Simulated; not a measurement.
# I(V) of Zr(0001) / 4.25 Å vacuum / Zr(0001)

How does Zr(0001) / 4.25 Å vacuum / Zr(0001) conduct as the bias rises, and where does the voltage fall?

Program: an electronic-structure code. Level of theory: plane-wave DFT, PBE, PAW files; density and current solved under bias between two reservoirs (Landauer), atoms on ideal sites; PAW set soft_1. Results are calculated unless marked as measured.

### 1. The structure

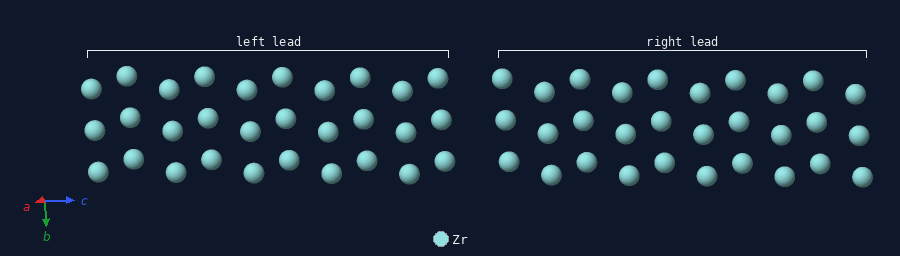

The cell as given, from the side, with the c axis across the page (zirconium light teal). 1×3×1 cells are drawn.

The cell holds 20 atoms: 20 Zr. Its edges and angles: a = 3.232 Å, b = 3.232 Å, c = 64.573 Å, α = 90.0°, β = 90.0°, γ = 120.0°. It derives from Zr. Regions: left lead, 10 atoms (10 Zr); right lead, 10 atoms (10 Zr). Vacuum lies along c.

### 2. The bias sweep

The density is solved on a 7×7 mesh with one point along the slab's normal, since vacuum closes the cell; the transmission takes a finer 20×20 mesh, because tunnelling weighs small parts of the zone. The current is taken at 300 K, and the energy step of 0.036 eV resolves that Fermi function; the density is filled with the wider smearing of 0.1 eV, which the coarser mesh needs. The outer part of each lead acts as a reservoir.

Input file input.yaml:

```yaml
crystal:
  lattice:
    - [3.232, 0.0, 0.0]
    - [-1.616, 2.798994105, 0.0]
    - [0.0, 0.0, 64.573]
  atoms:
    - { symbol: Zr, position: [0.3333333333, 0.6666666667, 0.1084044415] }
    - { symbol: Zr, position: [0.6666666667, 0.3333333333, 0.1482585601] }
    - { symbol: Zr, position: [0.3333333333, 0.6666666667, 0.1881126787] }
    - { symbol: Zr, position: [0.6666666667, 0.3333333333, 0.2279667973] }
    - { symbol: Zr, position: [0.3333333333, 0.6666666667, 0.2678209159] }
    - { symbol: Zr, position: [0.6666666667, 0.3333333333, 0.3076750345] }
    - { symbol: Zr, position: [0.3333333333, 0.6666666667, 0.3475291531] }
    - { symbol: Zr, position: [0.6666666667, 0.3333333333, 0.3873832716] }
    - { symbol: Zr, position: [0.3333333333, 0.6666666667, 0.4272373902] }
    - { symbol: Zr, position: [0.6666666667, 0.3333333333, 0.4670915088] }
    - { symbol: Zr, position: [0.6666666667, 0.3333333333, 0.5329084912] }
    - { symbol: Zr, position: [0.3333333333, 0.6666666667, 0.5727626098] }
    - { symbol: Zr, position: [0.6666666667, 0.3333333333, 0.6126167284] }
    - { symbol: Zr, position: [0.3333333333, 0.6666666667, 0.6524708469] }
    - { symbol: Zr, position: [0.6666666667, 0.3333333333, 0.6923249655] }
    - { symbol: Zr, position: [0.3333333333, 0.6666666667, 0.7321790841] }
    - { symbol: Zr, position: [0.6666666667, 0.3333333333, 0.7720332027] }
    - { symbol: Zr, position: [0.3333333333, 0.6666666667, 0.8118873213] }
    - { symbol: Zr, position: [0.6666666667, 0.3333333333, 0.8517414399] }
    - { symbol: Zr, position: [0.3333333333, 0.6666666667, 0.8915955585] }
kpoints:
  mp_grid: { grid: [7, 7, 1] }
hamiltonian:
  xc: pbe
  pseudopotentials: { kind: paw, paw: { folder: soft_1 } }
scf:
  occupations: { method: fermi_dirac, width: 0.1 }
  max_iter: 80
output:
  current_voltage:
    leads: [[4, 6], [14, 16]]
    bias: [0.3, 0.6, 1.0, 1.5, 2.0]
    kmesh: [20, 20]
    de: 0.036
    electrode_ends: [9, 10]
  write_potential: true
  write_density: true
  volumetric_format: npy
  elf: true
```

Launch:

```
$ dft run input.yaml --threads 4 --pin off --max-ram 15360MiB --backend cpu --events-out ev --progress --plain --runs-dir out
```

Numbers of over 12 decimals in the logs are rounded to 6 here.

The program printed:

```text
Engine: dft, aarch64-unknown-linux-gnu
Pseudopotentials: kind: paw
Pseudopotential: Zr, paw, valence charge 12, recommended cutoff 420 eV (normal), soft_1/Zr.paw
Functional definition: PBE
  parameter kappa = 0.804
  parameter beta = 0.066725
  exchange = pbe_x(kappa = kappa, mu = beta*pi^2/3)
  correlation = pbe_c(beta = beta)
Crystal: 20 atoms, lattice volume = 584.150 Å³
Basis set: ecut = 420 eV, 11615 PW (Γ)
Bands: 144, of which v1, the nominal top of the filled ones, is band 120 counted from 1 (119 counted from 0)
Symmetry: 12 space group operations
Space group: P-6m2 (ITA 187), of the structure as read, at distance tolerance 8.4e-5 Å
k-points: 8 of 49 (time reversal used)
Non-local potential: Zr, projectors of the file, l = 0: 3, l = 1: 2, l = 2: 2, l = 3: 1
PAW form: soft (Blöchl's): semilocal exchange-correlation on the pseudo side does not see the compensation charge
PAW one-centre angular grid: Zr, 590 points (default); XC on 64 Gauss nodes
Initial density: superposition of atomic densities (neutral atoms: chi_scale 0, normalization atom)
Initial wavefunctions: pseudopotential atomic-orbital guess
Functional: x = pbe(κ = 0.804, μ = 0.219515), c = pbe(β = 0.066725)
SCF iter   1: F=—  HF=-83680.876529 eV  |F-HF|=—  |Δ(HF+E_count)|=         —  Δρ=3.52e-2  dr2=2.93e2  ethr=3.10e-3  ⟨swp⟩=9.6  Hψ=5267  notcnv=0
preconditioner: auto → LDOS  [metal: Δε(μ)=0.028 eV  Ē_g=2.617 eV  σ=0.100 eV  W_gap=0.07  n_scr=138 (ndim 8)  ℏωp=13.7 eV  f_vac=0.153  D(μ)=30.74/eV (n_scr^D=320)  β→1.0]
SCF iter   2: F=—  HF=-83682.278925 eV  |F-HF|=—  |Δ(HF+E_count)|=    1.40e0  Δρ=3.61e-2  dr2=1.07e3  ethr=3.10e-3  ⟨swp⟩=11.5  Hψ=6872  notcnv=0  defer=1  recentre
SCF iter   3: F=—  HF=-83675.512595 eV  |F-HF|=—  |Δ(HF+E_count)|=    6.77e0  Δρ=1.73e-2  dr2=7.02e1  ethr=3.10e-3  ⟨swp⟩=11.8  Hψ=5735  notcnv=0  defer=2
SCF iter   4: F=—  HF=-83674.560254 eV  |F-HF|=—  |Δ(HF+E_count)|=   9.52e-1  Δρ=7.86e-3  dr2=4.77e1  ethr=3.10e-3  ⟨swp⟩=6.6  Hψ=2519  notcnv=0  defer=3
SCF iter   5: F=—  HF=-83674.458184 eV  |F-HF|=—  |Δ(HF+E_count)|=   1.02e-1  Δρ=4.55e-3  dr2=1.60e1  ethr=3.10e-3  ⟨swp⟩=1.8  Hψ=1323  notcnv=0
SCF iter   6: F=—  HF=-83674.369185 eV  |F-HF|=—  |Δ(HF+E_count)|=   8.90e-2  Δρ=7.90e-4  dr2=5.76e-2  ethr=3.10e-3  ⟨swp⟩=1.0  Hψ=1152  notcnv=0
SCF iter   7: F=—  HF=-83674.363701 eV  |F-HF|=—  |Δ(HF+E_count)|=   5.48e-3  Δρ=3.59e-4  dr2=1.19e-2  ethr=2.40e-5  ⟨swp⟩=5.9  Hψ=2825  notcnv=0
SCF iter   8: F=—  HF=-83674.363894 eV  |F-HF|=—  |Δ(HF+E_count)|=   1.93e-4  Δρ=1.81e-4  dr2=1.90e-2  ethr=4.94e-6  ⟨swp⟩=2.8  Hψ=1662  notcnv=0
SCF iter   9: F=—  HF=-83674.363859 eV  |F-HF|=—  |Δ(HF+E_count)|=   3.51e-5  Δρ=8.19e-5  dr2=5.40e-3  ethr=4.94e-6  ⟨swp⟩=1.0  Hψ=1152  notcnv=0
SCF iter  10: F=—  HF=-83674.363849 eV  |F-HF|=—  |Δ(HF+E_count)|=   9.50e-6  Δρ=3.62e-5  dr2=9.80e-4  ethr=2.25e-6  ⟨swp⟩=1.9  Hψ=1196  notcnv=0
SCF iter  11: F=—  HF=-83674.363840 eV  |F-HF|=—  |Δ(HF+E_count)|=   8.88e-6  Δρ=6.22e-6  dr2=1.25e-5  ethr=4.09e-7  ⟨swp⟩=3.4  Hψ=1638  notcnv=0
SCF iter  12: F=—  HF=-83674.363847 eV  |F-HF|=—  |Δ(HF+E_count)|=   7.15e-6  Δρ=2.94e-6  dr2=2.41e-7  ethr=5.22e-9  ⟨swp⟩=5.5  Hψ=2481  notcnv=0
SCF iter  13: F=-83674.363847 eV  HF=-83674.363847 eV  |F-HF|=4.93e-8  |Δ(HF+E_count)|=   1.73e-7  Δρ=1.34e-6  dr2=6.50e-8  ethr=4.17e-11  ⟨swp⟩=19.0  Hψ=4664  notcnv=0
SCF 1 converged in 13 iterations: F = -83674.363847 eV  dr2 = 6.50e-8
  greatest PAW one-centre occupation: 0.997 electrons in one spin orbital (limit 2), on the Zr atom at site 17 (counted from 0), in its partial waves of l = 0
bias +0 V, iteration  1: dr2 1.55e-1 eV, mean Fermi level 10.3572 eV
bias +0 V, iteration  2: dr2 1.43e-3 eV, mean Fermi level 10.3571 eV
bias +0 V, iteration  3: dr2 1.02e-4 eV, mean Fermi level 10.3593 eV
bias +0 V, iteration  4: dr2 1.84e-5 eV, mean Fermi level 10.3593 eV
bias +0 V, iteration  5: dr2 2.03e-6 eV, mean Fermi level 10.3592 eV
bias +0 V, iteration  6: dr2 6.97e-8 eV, mean Fermi level 10.3593 eV
bias +0.3 V, iteration  1: dr2 1.73e2 eV, mean Fermi level 10.3394 eV
bias +0.3 V, iteration  2: dr2 7.01e0 eV, mean Fermi level 10.3626 eV
bias +0.3 V, iteration  3: dr2 4.22e-1 eV, mean Fermi level 10.3617 eV
bias +0.3 V, iteration  4: dr2 2.21e-3 eV, mean Fermi level 10.3624 eV
bias +0.3 V, iteration  5: dr2 4.08e-4 eV, mean Fermi level 10.3625 eV
bias +0.3 V, iteration  6: dr2 1.86e-5 eV, mean Fermi level 10.3624 eV
bias +0.3 V, iteration  7: dr2 2.62e-6 eV, mean Fermi level 10.3625 eV
bias +0.3 V, iteration  8: dr2 2.70e-7 eV, mean Fermi level 10.3625 eV
bias +0.3 V, iteration  9: dr2 2.86e-8 eV, mean Fermi level 10.3625 eV
bias +0.6 V, iteration  1: dr2 5.20e-1 eV, mean Fermi level 10.3623 eV
bias +0.6 V, iteration  2: dr2 1.18e-1 eV, mean Fermi level 10.3656 eV
bias +0.6 V, iteration  3: dr2 1.11e-2 eV, mean Fermi level 10.3652 eV
bias +0.6 V, iteration  4: dr2 1.76e-3 eV, mean Fermi level 10.3654 eV
bias +0.6 V, iteration  5: dr2 9.10e-5 eV, mean Fermi level 10.3653 eV
bias +0.6 V, iteration  6: dr2 2.29e-5 eV, mean Fermi level 10.3653 eV
bias +0.6 V, iteration  7: dr2 1.97e-6 eV, mean Fermi level 10.3653 eV
bias +0.6 V, iteration  8: dr2 1.66e-7 eV, mean Fermi level 10.3653 eV
bias +0.6 V, iteration  9: dr2 4.61e-9 eV, mean Fermi level 10.3653 eV
bias +1 V, iteration  1: dr2 6.58e0 eV, mean Fermi level 10.3505 eV
bias +1 V, iteration  2: dr2 2.45e-1 eV, mean Fermi level 10.3541 eV
bias +1 V, iteration  3: dr2 2.78e-1 eV, mean Fermi level 10.3521 eV
bias +1 V, iteration  4: dr2 1.67e-2 eV, mean Fermi level 10.3530 eV
bias +1 V, iteration  5: dr2 8.47e-4 eV, mean Fermi level 10.3527 eV
bias +1 V, iteration  6: dr2 5.40e-4 eV, mean Fermi level 10.3523 eV
bias +1 V, iteration  7: dr2 3.30e-5 eV, mean Fermi level 10.3524 eV
bias +1 V, iteration  8: dr2 4.10e-6 eV, mean Fermi level 10.3524 eV
bias +1 V, iteration  9: dr2 5.77e-7 eV, mean Fermi level 10.3524 eV
bias +1 V, iteration 10: dr2 1.46e-7 eV, mean Fermi level 10.3524 eV
bias +1 V, iteration 11: dr2 1.78e-8 eV, mean Fermi level 10.3524 eV
bias +1.5 V, iteration  1: dr2 6.70e0 eV, mean Fermi level 10.3319 eV
bias +1.5 V, iteration  2: dr2 3.76e-1 eV, mean Fermi level 10.3397 eV
bias +1.5 V, iteration  3: dr2 4.48e-1 eV, mean Fermi level 10.3349 eV
bias +1.5 V, iteration  4: dr2 1.36e-2 eV, mean Fermi level 10.3368 eV
bias +1.5 V, iteration  5: dr2 3.88e-3 eV, mean Fermi level 10.3361 eV
bias +1.5 V, iteration  6: dr2 2.59e-3 eV, mean Fermi level 10.3355 eV
bias +1.5 V, iteration  7: dr2 4.06e-4 eV, mean Fermi level 10.3356 eV
bias +1.5 V, iteration  8: dr2 3.74e-5 eV, mean Fermi level 10.3357 eV
bias +1.5 V, iteration  9: dr2 7.81e-6 eV, mean Fermi level 10.3357 eV
bias +1.5 V, iteration 10: dr2 2.84e-6 eV, mean Fermi level 10.3357 eV
bias +1.5 V, iteration 11: dr2 1.80e-7 eV, mean Fermi level 10.3357 eV
bias +1.5 V, iteration 12: dr2 5.03e-8 eV, mean Fermi level 10.3357 eV
bias +2 V, iteration  1: dr2 1.78e0 eV, mean Fermi level 10.3263 eV
bias +2 V, iteration  2: dr2 2.12e0 eV, mean Fermi level 10.3393 eV
bias +2 V, iteration  3: dr2 2.86e-1 eV, mean Fermi level 10.3376 eV
bias +2 V, iteration  4: dr2 6.70e-1 eV, mean Fermi level 10.3473 eV
bias +2 V, iteration  5: dr2 3.02e-2 eV, mean Fermi level 10.3419 eV
bias +2 V, iteration  6: dr2 7.21e-3 eV, mean Fermi level 10.3443 eV
bias +2 V, iteration  7: dr2 1.95e-3 eV, mean Fermi level 10.3431 eV
bias +2 V, iteration  8: dr2 5.94e-4 eV, mean Fermi level 10.3428 eV
bias +2 V, iteration  9: dr2 6.24e-5 eV, mean Fermi level 10.3429 eV
bias +2 V, iteration 10: dr2 3.12e-6 eV, mean Fermi level 10.3428 eV
bias +2 V, iteration 11: dr2 6.64e-7 eV, mean Fermi level 10.3428 eV
bias +2 V, iteration 12: dr2 2.45e-7 eV, mean Fermi level 10.3428 eV
bias +2 V, iteration 13: dr2 3.52e-8 eV, mean Fermi level 10.3428 eV
transmission: 174 of 1672 steps passed
transmission: 342 of 1672 steps passed
[...]
transmission: 1716 of 1716 steps passed
WARN: The output density's exchange-correlation potential varies sharply where the density is thin. Do not read a vacuum level from v_tot or v_xc, or from such a field of the output density. On a cell that repeats whose density bears no net charge and no dipole along the vacuum's axis use v_es (v_loc + v_h of the components); under efield.dipole_correction with no amplitude use v_es + v_field, which holds any externa [...]
SCF converged after 13 iterations
Free energy (F): -83674.363847 eV
Harris-Foulkes:  -83674.363847 eV  (|F-HF|=4.93e-8)
Internal energy: -83673.475745 eV  (E = F + TS)
E sigma→0 (E₀):  -83673.919796 eV
Entropy (-TS):   -0.888103 eV (-44.405 meV/atom)
Fermi energy:    10.362204 eV
--- Per-component energies (eV) ---
  E_band       = -2811.237390
  E_kinetic    = 6302.569993
  E_local      = -183564.156529  (includes V_loc(G=0)·N_el)
  E_nonlocal   = 1502.923635
  E_hartree    = 89237.355546
  E_xc         = -3084.153276
  E_vxc        = -3643.040993  (∫ρ·V_xc dr)
  E_paw        = -59277.415002  (= ΣΔE_a)
  E_vpaw       = -1884.333287  (= ΣTr[D̂ρ^β])
  E_aug_tail   = -0.000504  (compensation charges beyond the density's cutoff)
  E_ewald      = 65209.400394
  E_smearing   = -0.888103  (= −TS)
  E_closure    = -0.000000  (closes the sum)
  Σ components = -83674.363847   (vs F -83674.363847, Δ=0.00e0)
--- Band table (eV; the first three rows and the last of 8) ---
  k-point 0: bands = [... 116 lower, 11.0582, 11.0664, 11.0664, 11.0666, 11.0666, 11.1179, 11.1353, 11.1353, ... 20 higher]
  k-point 1: bands = [... 116 lower, 10.4781, 10.5088, 10.5202, 10.6329, 10.6336, 10.6908, 10.7045, 10.8325, ... 20 higher]
  k-point 2: bands = [... 116 lower, 9.8955, 9.8971, 10.0560, 10.3069, 10.3070, 10.5761, 10.6023, 10.6573, ... 20 higher]
  k-point 7: bands = [... 116 lower, 9.6955, 9.7404, 10.0543, 10.1400, 10.1447, 10.1962, 10.2313, 10.2854, ... 20 higher]
--- Current–voltage curve ---
  leads      : [4, 6] from 7.00 to 30.16 and [14, 16] from 34.41 to 57.57 Å, reservoirs outside 21.74 and 42.83
  electrodes : end at 30.16 and 34.41 Å
  density    : 273 bands, filled at a thermal energy of 1.000e-1 eV; current at 300 K
  bias (V)   current (A)   every other point   every other energy   edges, levels   drop (V)   electrons moved   misfit (meV)   iterations
        +0      0.0000e0            0.0000e0             0.0000e0        0.0000e0     +0.000            0.00e0           37.8   6
      +0.3     2.4482e-6           2.9994e-6            2.4617e-6       2.9130e-8     +0.233          -2.36e-3           60.5   9
      +0.6     3.1586e-6           4.4923e-6            3.1412e-6       2.0849e-7     +0.491          -4.58e-3           80.3   9
        +1     7.1678e-6           8.0840e-6            7.1285e-6       1.9240e-7     +0.796          -5.36e-3          139.5   11
      +1.5     1.3899e-5           1.3494e-5            1.3940e-5       3.0099e-6     +1.142          -3.27e-3          244.2   12
        +2     1.8120e-5           1.8088e-5            1.8139e-5       4.9155e-7     +1.584           1.22e-2          281.1   13
  At 0 V the conductance is 1.3467e-5 S, 1.4887e14 S/m².
```

Elapsed: 30 min, on 4 threads of Arm Neoverse V1, shared host; peak memory 3.7 GiB; 1.7 h of CPU time.

In the SCF lines HF is the Harris–Foulkes energy and dr2 the Hartree energy of the density residual, in eV; the loop may stop once dr2 is under the threshold and the program's other checks hold. Hψ counts applications of the Hamiltonian.

This step gave:

- free energy: -83674.3638 eV
- energy at zero smearing: -83673.9198 eV
- Fermi energy: 10.36 eV
- conductance at 0 V: 1.49e14 S/m²
- conductance at 0 V per cell: 0.1738 G₀
- current at 0.3 V: 2.45e-6 A
- voltage drop at 0.3 V: 0.2327 V
- current at 0.6 V: 3.16e-6 A
- voltage drop at 0.6 V: 0.4915 V
- current at 1 V: 7.17e-6 A
- voltage drop at 1 V: 0.7961 V
- current at 1.5 V: 1.39e-5 A
- voltage drop at 1.5 V: 1.142 V
- current at 2 V: 1.81e-5 A
- voltage drop at 2 V: 1.584 V
- cell area: 9.046 Å²

Cell area 9.046 Å². Table of current through one cell, I by bias:

| bias (V) | current through one cell, I (μA) |
| --- | --- |
| 0.000 | 0 |
| 0.300 | 2.45 |
| 0.600 | 3.16 |
| 1.000 | 7.17 |
| 1.500 | 13.9 |
| 2.000 | 18.1 |

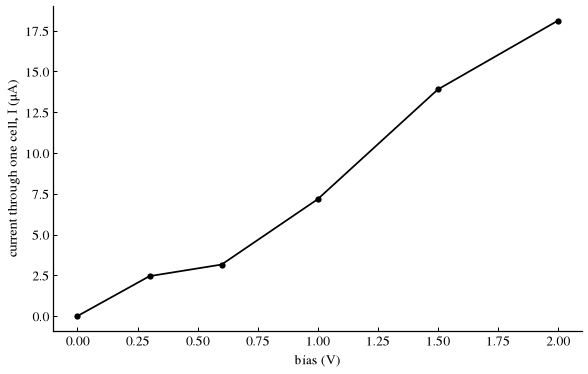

Current through one cell, I, plotted against bias.

Curves for up to five of the biases; the window between the two Fermi levels is ±V/2. The transmission per spin, zone mean by energy, zero at the mean Fermi level; read off at these points:

| energy (eV) | 0 V | 0.3 V | 0.6 V | 1.5 V | 2 V |
| --- | --- | --- | --- | --- | --- |
| -1.20 | - | - | - | - | 0.0487 |
| -1.00 | - | - | - | 0.0564 | 0.0113 |
| -0.80 | - | - | - | 0.0124 | 0.0159 |
| -0.60 | - | - | - | 0.0617 | 0.0544 |
| -0.40 | - | 0.0436 | 0.0666 | 0.116 | 0.177 |
| -0.32 | - | 0.0595 | 0.0802 | 0.162 | 0.245 |
| -0.20 | 0.0881 | 0.0261 | 0.0689 | 0.234 | 0.282 |
| -0.11 | 0.133 | 0.0683 | 0.0496 | 0.292 | 0.275 |
| -0.07 | 0.156 | 0.0828 | 0.00952 | 0.289 | 0.285 |
| 0.00 | 0.176 | 0.108 | 0.0450 | 0.268 | 0.238 |
| 0.20 | 0.359 | 0.177 | 0.0800 | 0.119 | 0.226 |
| 0.40 | - | 0.312 | 0.163 | 0.0418 | 0.0672 |
| 0.60 | - | - | - | 0.0222 | 0.0491 |
| 0.80 | - | - | - | 0.0795 | 0.0142 |
| 0.83 | - | - | - | 0.146 | 0.00888 |
| 1.00 | - | - | - | 0.126 | 0.0275 |
| 1.20 | - | - | - | - | 0.0777 |

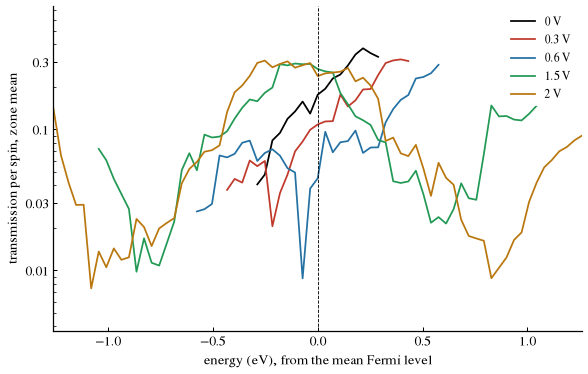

Transmission per spin, zone mean against energy.

[end of part 1 of 2]

[Logs are printed without paths, hosts, clocks, repeated set-up lines and the standing remarks that a program may print on its own settings, such as how far it seeks lower states.]

[Hosts, paths, dates, database ids (printed as entryN), source tags and the programs' standing remarks are cut or masked in the printed files.]
